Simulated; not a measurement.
**Geometry relaxation, with input and output: SiCl$_{3}$ (charge +2)**

System: SiCl$_{3}$, charge +2, multiplicity 2.
Method: HF/STO-3G, UHF.

The geometry was optimised with HF/STO-3G. Figures and captions count atoms from 1; the log counts them from 0 in places.

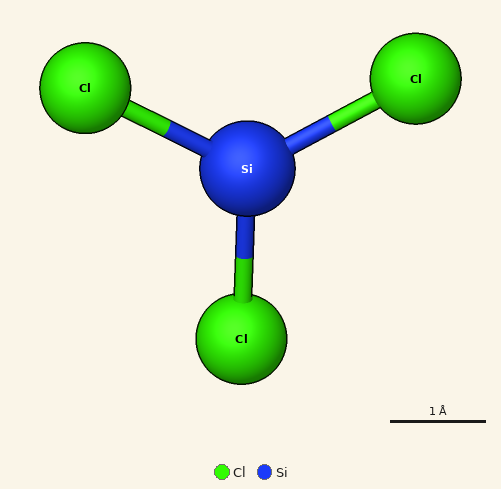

The input geometry (ball-and-stick view, seen at a tilt). Bond lengths as drawn: Cl–Si 2.02 Å.

The input:
```yaml
crystal:
  periodic: [false, false, false]
  atoms:
    - {symbol: Cl, position_ang: [-1.617552, -0.646953, 1.030067]}
    - {symbol: Si, position_ang: [0.000000, -0.000003, -0.000003]}
    - {symbol: Cl, position_ang: [1.842069, -0.696096, 0.467223]}
    - {symbol: Cl, position_ang: [-0.224517, 1.343052, -1.497287]}
basis:
  gaussian:
    orbitals: STO-3G
total_charge: 2
magnetization:
  spin_polarized: true
  initial_magnetization: 1
hamiltonian:
  xc: hf
relax: {}
```

Launched with:
```bash
dft run in.yaml --threads 1 --pin off --max-ram 3480MiB --events-out events.jsonl --progress --plain --runs-dir runs
```

Output:
```
The last accepted step is kept in runs//last_step.txt (removed where the run ends without a failure and the disk answers)
Functional definition: HF
  name "HF"
  exchange = exact_x
  correlation = 0
434 factors; integrals over basis functions are off by at most 6.0e-6 eV
mean field evaluation 1: about -44854.0908 eV, gradient 2.1e1 eV
mean field evaluation 2: about -44854.1070 eV, gradient 2.1e1 eV
mean field evaluation 4: about -44858.4420 eV, gradient 5.9e-1 eV
mean field evaluation 8: about -44858.4496 eV, gradient 5.1e-2 eV
mean field evaluation 16: about -44859.6371 eV, gradient 1.4e-1 eV
mean field evaluation 32: about -44859.1204 eV, gradient 2.8e-2 eV
mean field evaluation 64: about -44859.4184 eV, gradient 7.0e-2 eV
mean field evaluation 96: about -44858.5966 eV, gradient 2.0e0 eV
mean field evaluation 128: about -44855.8080 eV, gradient 8.5e0 eV
mean field evaluation 160: about -44859.6364 eV, gradient 4.3e-2 eV
mean field evaluation 192: about -44857.8782 eV, gradient 4.3e0 eV
mean field evaluation 224: about -44857.5031 eV, gradient 9.3e0 eV
mean field -44859.63646593 eV, -1648.5612331692 hartree, gradient 3.3e-6 eV, S^2 0.752843; 9 other end points of the search recorded, 0 dependent functions left out
the calculation of the forces begins
reference -44859.63646593 eV, -1648.5612331692 hartree; 32, 31 occupied and 4, 5 virtual orbitals, 434 factors
relax step   1: F+E_penalty+E_count = -44859.63646593 eV  Δ(F+E_penalty+E_count) = +0.000e0 eV  max|allowed force component| = 4.941e0 eV/Å  Δτ_max = 0.0000 Å  (508 SCF iters, accepted)
these checks for a lower state are left out or cut short: starts, cluster_reference, orbital_swaps, neighbouring_geometries, increment
434 factors; integrals over basis functions are off by at most 6.6e-6 eV
mean field evaluation 256: about -44860.4269 eV, gradient 1.1e-2 eV
mean field -44860.45893523 eV, -1648.5914583584 hartree, gradient 7.5e-6 eV, S^2 0.755589; 0 other end points of the search recorded, 0 dependent functions left out
the calculation of the forces begins
reference -44860.45893523 eV, -1648.5914583584 hartree; 32, 31 occupied and 4, 5 virtual orbitals, 434 factors
relax step   2: F+E_penalty+E_count = -44860.45893523 eV  Δ(F+E_penalty+E_count) = -8.225e-1 eV  max|allowed force component| = 5.775e-1 eV/Å  Δτ_max = 0.1947 Å  (49 SCF iters, accepted)
these checks for a lower state are left out or cut short: starts, cluster_reference, orbital_swaps, neighbouring_geometries, increment
434 factors; integrals over basis functions are off by at most 7.1e-6 eV
mean field -44860.48612585 eV, -1648.5924575952 hartree, gradient 8.6e-6 eV, S^2 0.755212; 0 other end points of the search recorded, 0 dependent functions left out
the calculation of the forces begins
reference -44860.48612585 eV, -1648.5924575952 hartree; 32, 31 occupied and 4, 5 virtual orbitals, 434 factors
relax step   3: F+E_penalty+E_count = -44860.48612585 eV  Δ(F+E_penalty+E_count) = -2.719e-2 eV  max|allowed force component| = 4.105e-2 eV/Å  Δτ_max = 0.0549 Å  (42 SCF iters, accepted)
these checks for a lower state are left out or cut short: starts, cluster_reference, orbital_swaps, neighbouring_geometries, increment
434 factors; integrals over basis functions are off by at most 7.1e-6 eV
mean field -44860.48639371 eV, -1648.5924674391 hartree, gradient 8.9e-6 eV, S^2 0.755333; 0 other end points of the search recorded, 0 dependent functions left out
the calculation of the forces begins
reference -44860.48639371 eV, -1648.5924674391 hartree; 32, 31 occupied and 4, 5 virtual orbitals, 434 factors
relax step   4: F+E_penalty+E_count = -44860.48639371 eV  Δ(F+E_penalty+E_count) = -2.679e-4 eV  max|allowed force component| = 8.448e-3 eV/Å  Δτ_max = 0.0068 Å  (35 SCF iters, accepted)
434 factors; integrals over basis functions are off by at most 7.1e-6 eV
mean field evaluation 288: about -44860.4864 eV, gradient 2.8e-5 eV
mean field evaluation 320: about -44860.3832 eV, gradient 4.1e-2 eV
mean field evaluation 352: about -44859.1696 eV, gradient 1.1e1 eV
```

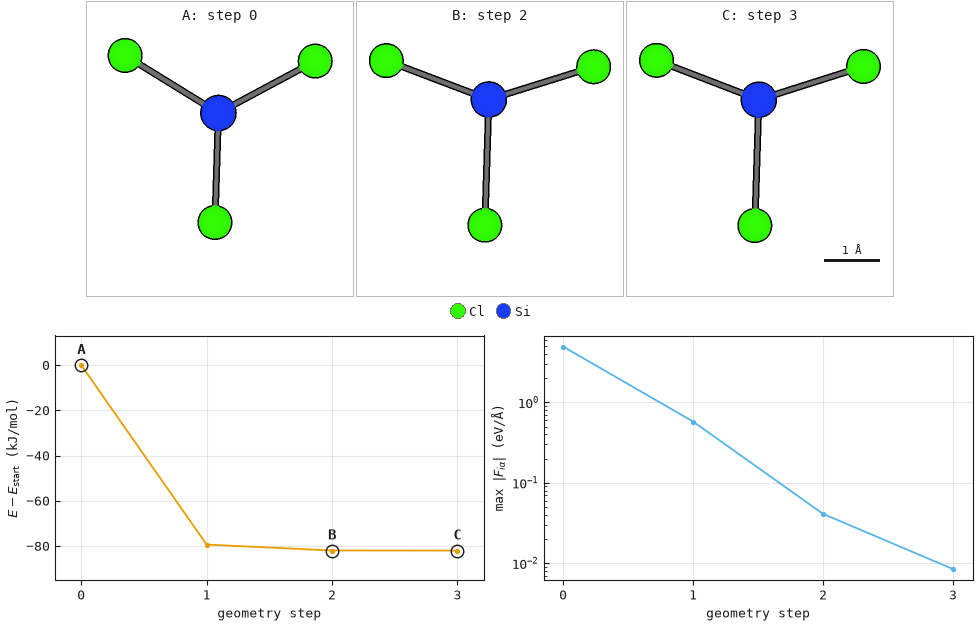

Frames of the relaxation (ball-and-stick view, seen on its broad side) above the curves, on which the letters mark them (the first geometry is step 0 here and step 1 in the log).

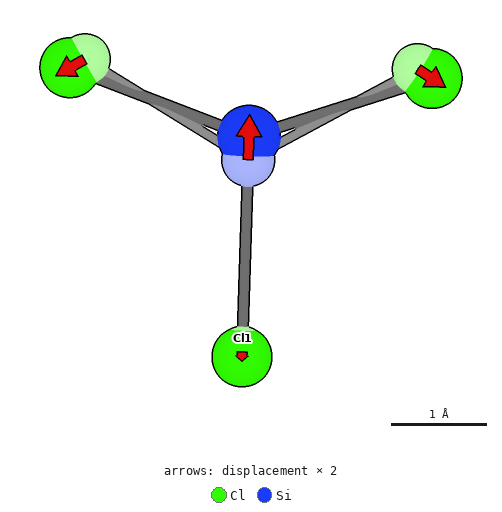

Start (faint) and end (solid) with the displacements as red arrows, magnified 2 times (ball-and-stick view, seen on its broad side). The two geometries are laid on each other by the best rigid fit. After 3 geometry steps the energy has fallen by 82.0 kJ/mol. Largest force component: 4.9 eV/Å at the start, 0.0084 eV/Å at the end. The atom that moves furthest after the best rigid fit is Si2 (0.25 Å). By element the largest moves are Si 0.25 Å, Cl 0.18 Å. Distances before and after: Cl1–Si2 2.024 → 2.326 Å. Among the angles that change: Cl3–Si2–Cl4 120.0° → 141.2°, Cl1–Si2–Cl3 120.0° → 109.4°. (Atoms are counted from 1 in the order of the input.)

```
mean field -44860.48639371 eV, -1648.5924674391 hartree, gradient 8.7e-6 eV, S^2 0.755333; 5 other end points of the search recorded, 0 dependent functions left out
the calculation of the forces begins
reference -44860.48639371 eV, -1648.5924674391 hartree; 32, 31 occupied and 4, 5 virtual orbitals, 434 factors
Total energy: -44860.48639371 eV, -1648.5924674391 hartree
Atom 0 at    -1.662354    -0.664872     1.058596 Å, force    -0.008448    -0.003379     0.005380 eV/Å
Atom 1 at     0.196502     0.078593    -0.125133 Å, force     0.006092     0.002437    -0.003879 eV/Å
Atom 2 at     1.857959    -0.816956     0.602732 Å, force     0.001515     0.000139    -0.000430 eV/Å
Atom 3 at    -0.392107     1.403236    -1.536195 Å, force     0.000841     0.000804    -0.001071 eV/Å
Dipole moment:    -0.304506    -0.121790     0.193911 e Å
```

Trajectory as extended XYZ (Å, eV, eV/Å), 4 frames, from step=1 to step=4:
```
4
Properties=species:S:1:pos:R:3:forces:R:3 step=1 energy=-44859.63647
Cl   -1.6176   -0.6470    1.0301   -4.3493  -1.7395   2.7697
Si    0.0000    0.0000    0.0000    4.9414   1.9764  -3.1467
Cl    1.8421   -0.6961    0.4672   -0.0961  -0.3158   0.3787
Cl   -0.2245    1.3431   -1.4973   -0.4961   0.0789  -0.0016
4
Properties=species:S:1:pos:R:3:forces:R:3 step=2 energy=-44860.45894
Cl   -1.6955   -0.6781    1.0797   -0.0328  -0.0131   0.0209
Si    0.1556    0.0622   -0.0991    0.5775   0.2310  -0.3677
Cl    1.8888   -0.7961    0.5733   -0.5634   0.1782  -0.1032
Cl   -0.3490    1.4120   -1.5539    0.0187  -0.3961   0.4501
4
Properties=species:S:1:pos:R:3:forces:R:3 step=3 energy=-44860.48613
Cl   -1.6569   -0.6627    1.0552   -0.0411  -0.0164   0.0261
Si    0.1994    0.0798   -0.1270    0.0235   0.0094  -0.0149
Cl    1.8560   -0.8209    0.6075   -0.0011   0.0132  -0.0150
Cl   -0.3985    1.4038   -1.5357    0.0186  -0.0062   0.0038
4
Properties=species:S:1:pos:R:3:forces:R:3 step=4 energy=-44860.48639
Cl   -1.6624   -0.6649    1.0586   -0.0084  -0.0034   0.0054
Si    0.1965    0.0786   -0.1251    0.0061   0.0024  -0.0039
Cl    1.8580   -0.8170    0.6027    0.0015   0.0001  -0.0004
Cl   -0.3921    1.4032   -1.5362    0.0008   0.0008  -0.0011
```

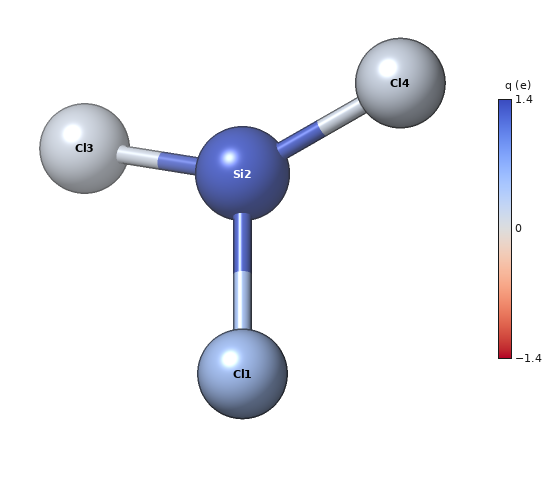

Mulliken charges, as the colour of each atom (ball-and-stick view, seen at a tilt; atoms are numbered from 1 in the order of the input; Mulliken charges depend strongly on the basis). By element: Cl +0.13 to +0.44 and Si +1.30 e.

Results in brief:

| quantity | value |
| --- | --- |
| outcome | converged |
| total energy | −1648.592467 hartree |
| basis functions | 36 |
| largest force | 0.011 eV/Å |
| ⟨S²⟩ | 0.755 |
| SCF solution under orbital rotations | stable |
| hardware | 1 thread of Arm Neoverse V2, 24 GiB of memory available, shared host |
| wall time | 7.2 s |
| peak memory | 0.1 GiB |
